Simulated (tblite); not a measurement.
# C2H5BS (SMILES BSC=C): GFN2-xTB

What is the energy change on altering one bond length of C2H5BS at GFN2-xTB? 

The calculation is run with tblite 0.8.0.

## (1) The system as given

C2H5BS: 9 atoms, total charge 0, spin state singlet. As SMILES, `BSC=C`. The shape was relaxed beforehand at GFN2-xTB. This is one conformer, not always the lowest.

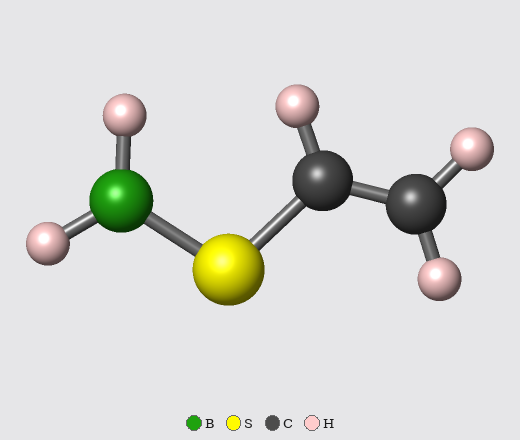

Viewed from a chosen angle; boron green, sulfur yellow, carbon dark grey, hydrogen pink.

## (2) The harmonic vibrations at GFN2-xTB

File input.xyz:

```xyz
9
start geometry
B     -0.383325     2.041040     0.324908
S      0.037062     0.524578     1.088660
C      0.097136    -0.629400    -0.259179
C      0.386681    -1.905860    -0.087919
H     -0.549616     2.096629    -0.829574
H     -0.484843     2.971381     1.020864
H     -0.122193    -0.202002    -1.225231
H      0.602069    -2.307234     0.886785
H      0.417029    -2.589132    -0.919304
```

File calc.py:

```python
import json
import numpy as np
from tblite.interface import Calculator
from tblite.interface import symbols_to_numbers
from ase.data import atomic_masses

symbols = list(map(str, np.loadtxt("input.xyz", skiprows=2, usecols=0, dtype=str, ndmin=1)))
numbers = np.array(symbols_to_numbers(symbols))
positions = np.loadtxt("input.xyz", skiprows=2, usecols=(1, 2, 3), ndmin=2) / 0.5291772

xtb = Calculator("GFN2-xTB", numbers, positions, charge=0, uhf=0)
xtb.set("verbosity", 0)
xtb.set("accuracy", 0.01)
wfn = xtb.singlepoint()
h = 0.005  # bohr
n = positions.size
H, D = np.zeros((n, n)), np.zeros((n, 3))
for a in range(n):
    g, d = [], []
    for sign in (1, -1):
        x = positions.ravel().copy()
        x[a] += sign * h
        xtb.update(x.reshape(-1, 3))
        y = xtb.singlepoint()
        g.append(y.get('gradient').ravel())
        d.append(y.get('dipole'))
    H[a], D[a] = (g[0] - g[1]) / (2 * h), (d[0] - d[1]) / (2 * h)
mass = np.repeat(atomic_masses[numbers], 3)
H = (H + H.T) / 2 / np.sqrt(np.outer(mass, mass))
# project out translations and rotations
com = positions - atomic_masses[numbers] @ positions / atomic_masses[numbers].sum()
T = [np.tile(v, len(numbers)) for v in np.eye(3)] + [np.cross(com, v).ravel() for v in np.eye(3)]
U, sv, _ = np.linalg.svd((np.array(T) * np.sqrt(mass)).T)
Q = U[:, (sv > 1e-3 * sv.max()).sum():]
w, V = np.linalg.eigh(Q.T @ H @ Q)
freq = np.sign(w) * np.sqrt(np.abs(w)) * 5140.487
inten = (((Q @ V).T / np.sqrt(mass)) @ D) ** 2
inten = inten.sum(axis=1) * 974.88
print(f"E = {wfn.get('energy'):.8f} Eh, max gradient {np.abs(wfn.get('gradient')).max():.2e} Eh/bohr")
print("mode   frequency/cm^-1   IR/(km/mol)")
for i, (v, s) in enumerate(zip(freq, inten), 1):
    print(f"{i:4d} {v:14.2f} {s:14.3f}")
zpe = freq[freq > 0].sum() / 2 / 219474.63
print(f"imaginary modes: {(freq < -10).sum()}, zero-point energy {zpe:.6f} Eh = {zpe * 27.211386:.4f} eV")
out = {k: np.asarray(wfn.get(k)).tolist() for k in ("energy", "gradient", "charges", "dipole", "orbital-energies", "orbital-occupations")}
out.update(symbols=symbols, positions=(positions * 0.529177210903).tolist(), frequencies=freq.tolist(), intensities=inten.tolist(), zpe=zpe)
json.dump(out, open("results.json", "w"))
```

On the command line:

```sh
$ python calc.py
```

Output:

```text
E = -11.28890913 Eh, max gradient 2.87e-05 Eh/bohr
mode   frequency/cm^-1   IR/(km/mol)
   1          70.25          0.013
   2         235.41          0.037
   3         381.99          0.760
   4         384.55          0.001
   5         590.29          0.557
   6         691.96          1.843
   7         784.59        115.324
   8         808.49         16.420
   9         841.60         10.067
  10         865.86         11.787
  11         991.86         27.243
  12        1012.65          7.010
  13        1164.04         86.557
  14        1238.11         18.287
  15        1374.11          2.484
  16        1654.73         32.184
  17        2648.98         91.535
  18        2708.52         91.906
  19        3073.21         11.067
  20        3106.58          4.827
  21        3141.50         23.417
imaginary modes: 0, zero-point energy 0.063263 Eh = 1.7215 eV
```

It took 0.39 s on 1 thread of Intel Xeon at 2.70GHz, shared host.

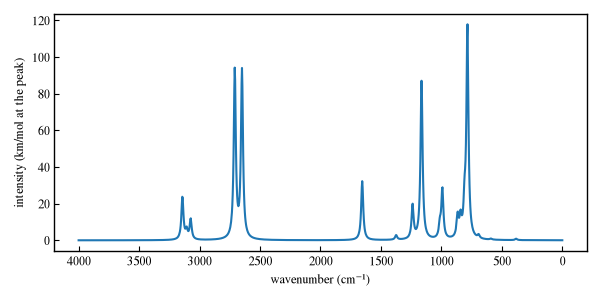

Harmonic infrared spectrum, unscaled, lines broadened by 10 cm⁻¹.

## (3) The distorted shape: energy and forces at GFN2-xTB

File start.xyz:

```xyz
9

B     -0.594976     2.798655    -0.056693
S      0.038850     0.525040     1.088140
C      0.097710    -0.629330    -0.259470
C      0.386560    -1.905640    -0.087680
H     -0.758816     2.854715    -1.211403
H     -0.698166     3.728235     0.639887
H     -0.123080    -0.202540    -1.225420
H      0.602150    -2.306620     0.886920
H      0.415940    -2.588890    -0.919110
```

File script.py:

```python
import json
import numpy as np
from ase.io import read
from tblite.ase import TBLite
from ase.units import kcal, mol as mol_
from ase.units import Debye

system = read("start.xyz")
start = system.get_positions()

system.calc = TBLite(method="GFN2-xTB", accuracy=0.1, spin_polarization=1.0, verbosity=0)
print(f"Potential energy: {system.get_potential_energy() / (kcal / mol_):.6f} kcal/mol")
print(f"Dipole: {np.linalg.norm(system.get_dipole_moment()) / Debye:.4f} D")
print("Charges:", np.round(system.get_charges(), 4))
print("Forces (eV/angstrom):")
for a, F in zip(system, system.get_forces()):
    print(f"{a.symbol:<2} {F[0]:11.6f} {F[1]:11.6f} {F[2]:11.6f}")
json.dump(dict(energy=system.get_potential_energy(), forces=system.get_forces().tolist(), dipole=system.get_dipole_moment().tolist(), charges=system.get_charges().tolist(),
               symbols=system.get_chemical_symbols(), start=start.tolist(), final=system.positions.tolist()), open("results.json", "w"))
```

On the command line:

```sh
$ python script.py
```

Output:

```text
Potential energy: -7026.017229 kcal/mol
Dipole: 2.3311 D
Charges: [ 0.2825 -0.2394  0.0199 -0.0969 -0.0493 -0.0444  0.0381  0.0489  0.0405]
Forces (eV/angstrom):
B     0.495620   -1.767547    0.877164
S    -0.670041    2.150285   -1.606410
C    -0.093394    0.577250    0.243452
C     0.028417   -0.104418    0.048106
H     0.118115   -0.402725    0.265122
H     0.104766   -0.435001    0.108541
H     0.004487    0.012296    0.033776
H     0.011854   -0.040339    0.020416
H     0.000177    0.010199    0.009834
```

It took 0.96 s on 1 thread of Intel Xeon at 2.70GHz, shared host.

## (4) Summary of results

Level: GFN2-xTB.

| quantity | value |
| --- | --- |
| first shape: total energy | -11.28891 Eh |
| first shape: dipole moment | 1.52 D |
| first shape: HOMO energy | -10.60 eV |
| first shape: LUMO energy | -6.96 eV |
| first shape: HOMO–LUMO gap | 3.64 eV |
| first shape: largest force on an atom | 0.002 eV/Å |
| first shape: lowest harmonic wavenumber | 70 cm⁻¹ |
| first shape: highest harmonic wavenumber | 3141 cm⁻¹ |
| first shape: zero-point energy | 166.1 kJ/mol |
| distorted shape: total energy | -11.19667 Eh |
| distorted shape: dipole moment | 2.33 D |
| distorted shape: largest force on an atom | 2.766 eV/Å |
| energy change with the B1–S2 bond stretched from 1.749 to 2.623 Å | 2.510 eV |

With the B1–S2 bond stretched from 1.749 to 2.623 Å the energy rises by 2.51 eV (242 kJ/mol). All 21 modes are real, so the shape is a minimum at this level.
